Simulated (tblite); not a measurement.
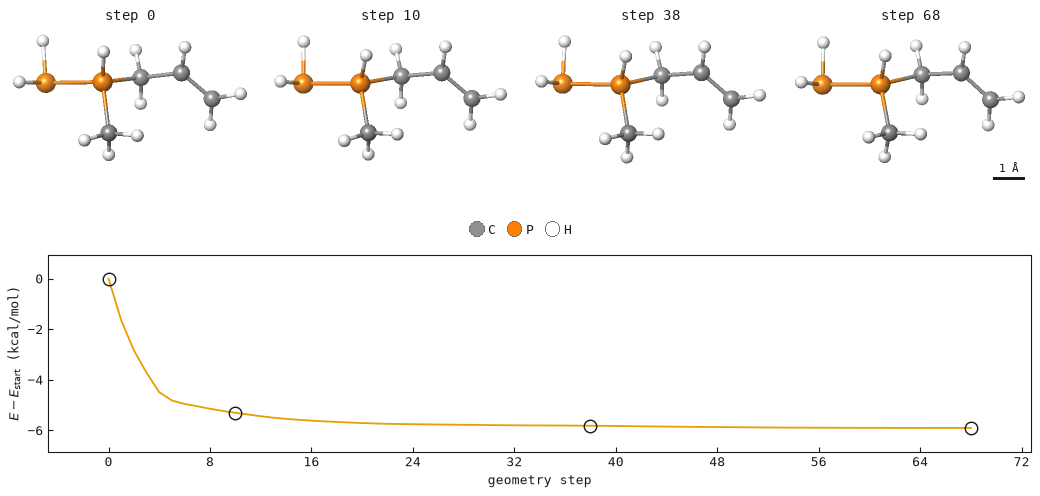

Frames of a relaxation of C$_{4}$H$_{11}$P$_{2}$ (charge +1), marked on the history of the run. A ball-and-stick model, seen at a tilt.

Computed with GFN2-xTB geometry optimisation, gas phase (tblite 0.8.0). 

### What happens along the run?

Over 68 geometry steps the energy falls by 5.90 kcal/mol. An H atom moves most after the best rigid fit: 0.25 Å. By element the largest moves are H 0.25 Å, P 0.18 Å, C 0.11 Å. Some distances before and after: C–P 1.798 → 1.829 Å, H–P 1.418 → 1.401 Å, C–C 1.334 → 1.320 Å, C–C 1.515 → 1.502 Å. Bond angles that change, for instance: C–P–H 115.0° → 105.0°, P–P–H 98.5° → 92.0°, P–P–H 98.5° → 92.1°. Cost: 0.35 s on 1 thread of Arm Neoverse V2, on a shared host. From step 0 to 10: an H atom moves most (0.15 Å), energy −5.30 kcal/mol. From step 10 to 38: an H atom moves most (0.14 Å), energy −0.51 kcal/mol. From step 38 to 68: H atoms move most (0.15 Å), energy −0.09 kcal/mol.

```json
{"step": "0", "E − E(0), kcal/mol": "0.00"}
{"step": "1", "E − E(0), kcal/mol": "-1.65"}
{"step": "2", "E − E(0), kcal/mol": "-2.83"}
{"step": "3", "E − E(0), kcal/mol": "-3.72"}
{"step": "4", "E − E(0), kcal/mol": "-4.49"}
{"step": "5", "E − E(0), kcal/mol": "-4.82"}
{"step": "6", "E − E(0), kcal/mol": "-4.95"}
{"step": "7", "E − E(0), kcal/mol": "-5.04"}
{"step": "8", "E − E(0), kcal/mol": "-5.14"}
{"step": "9", "E − E(0), kcal/mol": "-5.23"}
{"step": "10", "E − E(0), kcal/mol": "-5.30"}
{"step": "13", "E − E(0), kcal/mol": "-5.50"}
{"step": "16", "E − E(0), kcal/mol": "-5.61"}
{"step": "19", "E − E(0), kcal/mol": "-5.69"}
{"step": "22", "E − E(0), kcal/mol": "-5.74"}
{"step": "25", "E − E(0), kcal/mol": "-5.76"}
{"step": "28", "E − E(0), kcal/mol": "-5.78"}
{"step": "31", "E − E(0), kcal/mol": "-5.79"}
{"step": "34", "E − E(0), kcal/mol": "-5.80"}
{"step": "37", "E − E(0), kcal/mol": "-5.81"}
{"step": "41", "E − E(0), kcal/mol": "-5.83"}
{"step": "44", "E − E(0), kcal/mol": "-5.85"}
{"step": "47", "E − E(0), kcal/mol": "-5.86"}
{"step": "50", "E − E(0), kcal/mol": "-5.88"}
{"step": "53", "E − E(0), kcal/mol": "-5.89"}
{"step": "56", "E − E(0), kcal/mol": "-5.89"}
{"step": "59", "E − E(0), kcal/mol": "-5.90"}
{"step": "62", "E − E(0), kcal/mol": "-5.90"}
{"step": "65", "E − E(0), kcal/mol": "-5.90"}
{"step": "68", "E − E(0), kcal/mol": "-5.90"}
```
